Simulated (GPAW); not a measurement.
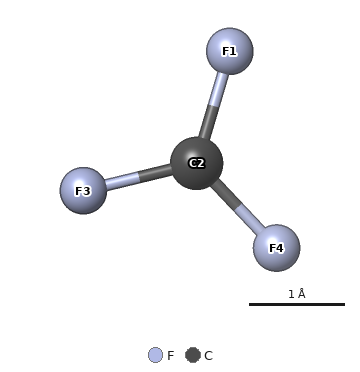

Fig. 1: The structure as given in the input (ball-and-stick view, seen on its broad side; atoms are numbered from 1 in the order of the input). Bond lengths as drawn: C–F 1.23 Å.

Molecular dynamics, with input and output: CF$_{3}$ (charge +1)

CF$_{3}$, charge +1, SMILES F[C+](F)F, computed with revTPSS/real-space grid, RKS, scalar-relativistic datasets (GPAW 26.7.0).

The geometry comes from this level: PBE0-D4/def2-TZVP.

### Output
```
DeprecationWarning: Use thermalize_momenta
Time[ps]      Etot[eV]     Epot[eV]     Ekin[eV]    T[K]
0.0000         -16.9053     -16.9954       0.0901   174.3
0.0020         -16.9020     -17.0085       0.1065   206.1
0.0040         -16.8980     -17.0146       0.1166   225.5
0.0060         -16.8990     -17.0192       0.1202   232.4
0.0080         -16.8957     -17.0059       0.1102   213.1
0.0100         -16.8955     -16.9767       0.0812   157.0
0.0120         -16.8904     -16.9333       0.0429    82.9
0.0140         -16.8819     -16.8957       0.0138    26.8
0.0160         -16.8828     -16.8900       0.0072    14.0
0.0180         -16.8842     -16.9147       0.0306    59.1
0.0200         -16.8839     -16.9619       0.0781   151.0
0.0220         -16.8816     -16.9991       0.1175   227.2
0.0240         -16.8747     -17.0043       0.1296   250.7
0.0260         -16.8710     -16.9913       0.1203   232.6
0.0280         -16.8702     -16.9827       0.1125   217.6
0.0300         -16.8701     -16.9835       0.1135   219.5
0.0320         -16.8685     -16.9822       0.1137   219.8
0.0340         -16.8663     -16.9787       0.1124   217.4
0.0360         -16.8641     -16.9815       0.1175   227.2
0.0380         -16.8659     -16.9916       0.1256   243.0
0.0400         -16.8656     -16.9855       0.1199   231.9
```

### Trajectory as extended XYZ (Å, eV, eV/Å), 21 frames, from step=0 to step=20
```
4
Properties=species:S:1:pos:R:3:forces:R:3 step=0 time_fs=0.0 energy=-16.99543 temperature=174.3
F     6.1540    5.3281    6.2857    1.0297   0.1717   1.1233
C     5.4554    5.4427    5.2803   -0.0038  -0.0109  -0.0395
F     4.8460    4.4693    4.8409   -0.9290  -1.4114  -0.7261
F     5.3665    6.5307    4.7143    0.3245   1.4575  -0.6269
4
Properties=species:S:1:pos:R:3:forces:R:3 step=1 time_fs=2.0 energy=-17.00853 temperature=206.1
F     6.1582    5.3384    6.2893    0.6851  -0.0067   0.6913
C     5.4537    5.4283    5.2738    0.4550   0.9911   0.4171
F     4.8396    4.4660    4.8358   -0.8824  -1.6533  -0.6874
F     5.3698    6.5327    4.7199    0.2963   0.9298  -0.4573
4
Properties=species:S:1:pos:R:3:forces:R:3 step=2 time_fs=4.0 energy=-17.01459 temperature=225.5
F     6.1635    5.3487    6.2943    0.2139  -0.1639   0.1986
C     5.4530    5.4167    5.2686    0.6877   1.6020   0.7284
F     4.8311    4.4592    4.8293   -0.5854  -1.4763  -0.4642
F     5.3734    6.5365    4.7246    0.2223   0.3816  -0.3226
4
Properties=species:S:1:pos:R:3:forces:R:3 step=3 time_fs=6.0 energy=-17.01917 temperature=232.4
F     6.1690    5.3586    6.2998   -0.1882  -0.2891  -0.2042
C     5.4541    5.4100    5.2657    0.5928   1.6593   0.7841
F     4.8211    4.4492    4.8218   -0.0213  -0.8381  -0.0578
F     5.3773    6.5410    4.7286    0.1299  -0.0450  -0.2345
4
Properties=species:S:1:pos:R:3:forces:R:3 step=4 time_fs=8.0 energy=-17.00589 temperature=213.1
F     6.1738    5.3676    6.3046   -0.4835  -0.4890  -0.4496
C     5.4566    5.4082    5.2650    0.2501   1.2450   0.6339
F     4.8107    4.4372    4.8139    0.6788   0.1687   0.4356
F     5.3812    6.5451    4.7321    0.0135  -0.3770  -0.1828
4
Properties=species:S:1:pos:R:3:forces:R:3 step=5 time_fs=10.0 energy=-16.97673 temperature=157.0
F     6.1775    5.3755    6.3084   -0.6445  -0.6619  -0.5613
C     5.4596    5.4099    5.2659   -0.1551   0.6434   0.4070
F     4.8014    4.4251    4.8066    1.3870   1.2061   0.9414
F     5.3849    6.5482    4.7349   -0.0794  -0.5446  -0.1591
4
Properties=species:S:1:pos:R:3:forces:R:3 step=6 time_fs=12.0 energy=-16.93330 temperature=82.9
F     6.1797    5.3818    6.3108   -0.7217  -0.8122  -0.5808
C     5.4618    5.4133    5.2678   -0.4755   0.0715   0.2011
F     4.7945    4.4150    4.8008    1.8781   1.9855   1.2835
F     5.3883    6.5500    4.7372   -0.1690  -0.5529  -0.1871
4
Properties=species:S:1:pos:R:3:forces:R:3 step=7 time_fs=14.0 energy=-16.89573 temperature=26.8
F     6.1802    5.3864    6.3117   -0.7553  -0.9363  -0.5377
C     5.4621    5.4164    5.2697   -0.6457  -0.3523   0.0574
F     4.7908    4.4081    4.7971    2.1217   2.4488   1.5250
F     5.3912    6.5503    4.7388   -0.2601  -0.4585  -0.2552
4
Properties=species:S:1:pos:R:3:forces:R:3 step=8 time_fs=16.0 energy=-16.89004 temperature=14.0
F     6.1789    5.3891    6.3112   -0.7338  -1.0113  -0.4323
C     5.4598    5.4181    5.2714   -0.6386  -0.5439  -0.0135
F     4.7911    4.4053    4.7957    2.1376   2.5770   1.5997
F     5.3936    6.5492    4.7396   -0.3504  -0.3286  -0.3352
4
Properties=species:S:1:pos:R:3:forces:R:3 step=9 time_fs=18.0 energy=-16.91474 temperature=59.1
F     6.1757    5.3895    6.3092   -0.6500  -1.0174  -0.2831
C     5.4548    5.4176    5.2726   -0.4428  -0.4424  -0.0041
F     4.7958    4.4075    4.7972    1.9198   2.3706   1.5065
F     5.3953    6.5470    4.7393   -0.4319  -0.2031  -0.4056
4
Properties=species:S:1:pos:R:3:forces:R:3 step=10 time_fs=20.0 energy=-16.96193 temperature=151.0
F     6.1707    5.3874    6.3061   -0.5230  -0.9646  -0.1264
C     5.4476    5.4150    5.2731   -0.0425   0.0104   0.1026
F     4.8047    4.4144    4.8016    1.4055   1.7339   1.2143
F     5.3960    6.5439    4.7378   -0.4892  -0.0929  -0.4496
4
Properties=species:S:1:pos:R:3:forces:R:3 step=11 time_fs=22.0 energy=-16.99913 temperature=227.2
F     6.1643    5.3830    6.3022   -0.3583  -0.8755   0.0068
C     5.4399    5.4117    5.2734    0.4903   0.7341   0.3031
F     4.8165    4.4246    4.8082    0.6282   0.7376   0.7160
F     5.3955    6.5401    4.7349   -0.5066   0.0262  -0.4735
4
Properties=species:S:1:pos:R:3:forces:R:3 step=12 time_fs=24.0 energy=-17.00433 temperature=250.7
F     6.1570    5.3764    6.2981   -0.0608  -0.6341   0.2573
C     5.4334    5.4103    5.2742    1.0168   1.4908   0.5029
F     4.8295    4.4361    4.8160   -0.2479  -0.4205   0.0737
F     5.3939    6.5360    4.7307   -0.4810   0.1933  -0.5146
4
Properties=species:S:1:pos:R:3:forces:R:3 step=13 time_fs=26.0 energy=-16.99132 temperature=232.6
F     6.1495    5.3682    6.2943    0.2765  -0.3750   0.6360
C     5.4301    5.4132    5.2764    1.3256   1.9248   0.5551
F     4.8419    4.4465    4.8238   -1.0070  -1.4360  -0.4256
F     5.3911    6.5320    4.7253   -0.4072   0.4361  -0.5728
4
Properties=species:S:1:pos:R:3:forces:R:3 step=14 time_fs=28.0 energy=-16.98265 temperature=217.6
F     6.1423    5.3589    6.2916    0.5989  -0.1899   1.0390
C     5.4308    5.4219    5.2802    1.2192   1.6830   0.3323
F     4.8522    4.4538    4.8307   -1.3676  -1.8385  -0.7314
F     5.3874    6.5286    4.7186   -0.2672   0.7886  -0.6476
4
Properties=species:S:1:pos:R:3:forces:R:3 step=15 time_fs=30.0 energy=-16.98354 temperature=219.5
F     6.1363    5.3489    6.2911    0.9734   0.0841   1.4711
C     5.4354    5.4357    5.2852    0.6731   0.7278  -0.1157
F     4.8598    4.4571    4.8361   -1.3475  -1.6511  -0.8101
F     5.3831    6.5265    4.7106   -0.0950   1.2285  -0.7377
4
Properties=species:S:1:pos:R:3:forces:R:3 step=16 time_fs=32.0 energy=-16.98220 temperature=219.8
F     6.1321    5.3388    6.2937    1.2615   0.3353   1.7630
C     5.4419    5.4517    5.2899    0.0213  -0.5109  -0.5642
F     4.8645    4.4569    4.8401   -1.0421  -1.0259  -0.6546
F     5.3784    6.5268    4.7010    0.0623   1.5549  -0.8071
4
Properties=species:S:1:pos:R:3:forces:R:3 step=17 time_fs=34.0 energy=-16.97870 temperature=217.4
F     6.1302    5.3291    6.3000    1.2664   0.6145   1.6844
C     5.4484    5.4658    5.2931   -0.4423  -1.5142  -0.8386
F     4.8670    4.4544    4.8429   -0.6883  -0.3137  -0.4663
F     5.3737    6.5300    4.6899    0.2494   1.5915  -0.7527
4
Properties=species:S:1:pos:R:3:forces:R:3 step=18 time_fs=36.0 energy=-16.98154 temperature=227.2
F     6.1308    5.3205    6.3100    0.9931   0.8300   1.2139
C     5.4531    5.4749    5.2939   -0.5989  -1.9546  -0.8267
F     4.8679    4.4510    4.8449   -0.4091   0.2513  -0.3370
F     5.3692    6.5363    4.6774    0.4387   1.2767  -0.4910
4
Properties=species:S:1:pos:R:3:forces:R:3 step=19 time_fs=38.0 energy=-16.99157 temperature=243.0
F     6.1331    5.3132    6.3228    0.5278   0.9798   0.4194
C     5.4556    5.4774    5.2924   -0.4577  -1.7572  -0.6247
F     4.8678    4.4479    4.8465   -0.2463   0.5762  -0.2816
F     5.3654    6.5450    4.6640    0.6028   0.4746  -0.0382
4
Properties=species:S:1:pos:R:3:forces:R:3 step=20 time_fs=40.0 energy=-16.98553 temperature=231.9
F     6.1364    5.3078    6.3367    0.0055   1.0269  -0.4091
C     5.4563    5.4740    5.2893   -0.1544  -1.1085  -0.3215
F     4.8670    4.4459    4.8478   -0.1963   0.6475  -0.2949
F     5.3626    6.5546    4.6508    0.7506  -0.5498   0.6178
```

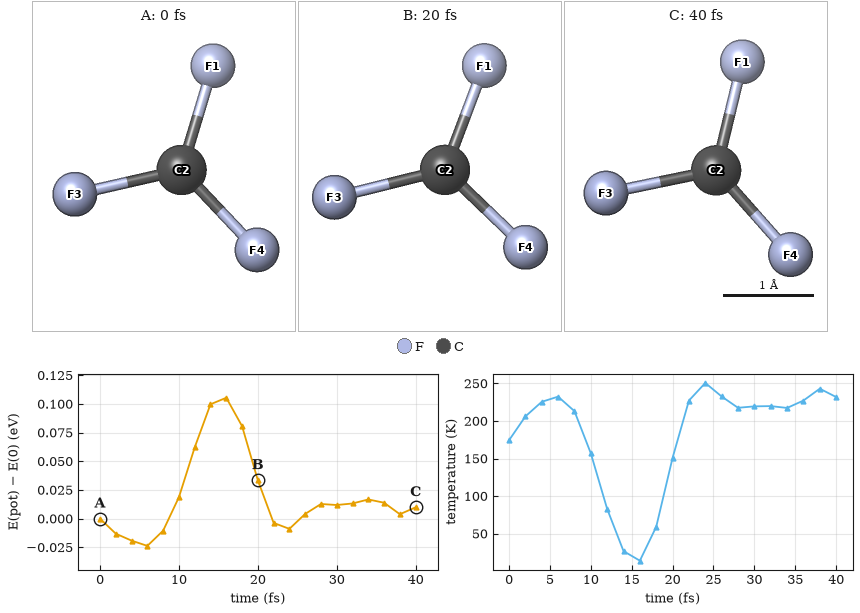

Fig. 2: Frames of the molecular dynamics (ball-and-stick, seen on its broad side) above the curves, on which the letters mark them. The trajectory kept here has 21 frames over 40 fs. The temperature starts at 174 K, ranges from 14 to 251 K and averages 222 K over the second half. The potential energy ends 0.010 eV above its first value. After an unweighted best fit of the last frame on the first, the root-mean-square displacement is 0.04 Å.

This output came from the following input.

### Input (calc.py)
```python
import numpy as np
from ase import units
from ase.io import read
from ase.md.nvtberendsen import NVTBerendsen
from ase.md.velocitydistribution import MaxwellBoltzmannDistribution, Stationary, ZeroRotation
from gpaw import GPAW

mol = read("gs.sdf")
mol.set_cell([11.0, 11.0, 11.0])
mol.center()

calc = GPAW(mode="fd",
            eigensolver="davidson",
            xc="revTPSS",
            maxiter=100,
            charge=1,
            symmetry="off",
            mixer={"name": "pulay", "beta": 0.1, "nmaxold": 5, "weight": 1.0},
            h=0.2,
            poissonsolver={"name": "fd"},
            txt="gs.txt")
mol.calc = calc

rng = np.random.default_rng(524)
MaxwellBoltzmannDistribution(mol, temperature_K=300, rng=rng)
Stationary(mol)
ZeroRotation(mol)
dyn = NVTBerendsen(mol, timestep=2.0 * units.fs, temperature_K=300, taut=50 * units.fs, trajectory="md.traj", logfile="-")
dyn.run(20)
```

### File gs.sdf
```

     RDKit          3D

  4  3  0  0  0  0  0  0  0  0999 V2000
    0.6986   -0.1146    1.0054 F   0  0  0  0  0  0  0  0  0  0  0  0
    0.0000    0.0000    0.0000 C   0  0  0  0  0  0  0  0  0  0  0  0
   -0.6095   -0.9734   -0.4394 F   0  0  0  0  0  0  0  0  0  0  0  0
   -0.0890    1.0880   -0.5660 F   0  0  0  0  0  0  0  0  0  0  0  0
  2  1  1  0
  3  2  1  0
  4  2  1  0
M  CHG  1   2   1
M  END
$$$$
```

Run as:
```bash
python calc.py
```

### Summary

| quantity | value |
| --- | --- |
| outcome | finished |
| mean temperature over the second half | 222 K |
| trajectory | 21 frames kept, 40 fs |
| hardware | 1 thread of AMD EPYC (Zen 3), 64 GiB of memory available, shared host |
| wall time | 19 min |
| peak memory | 0.5 GiB |

The record of the run, not the program, notes: meta-GGA on a real-space grid: check the state. So short a trajectory is not equilibrated.
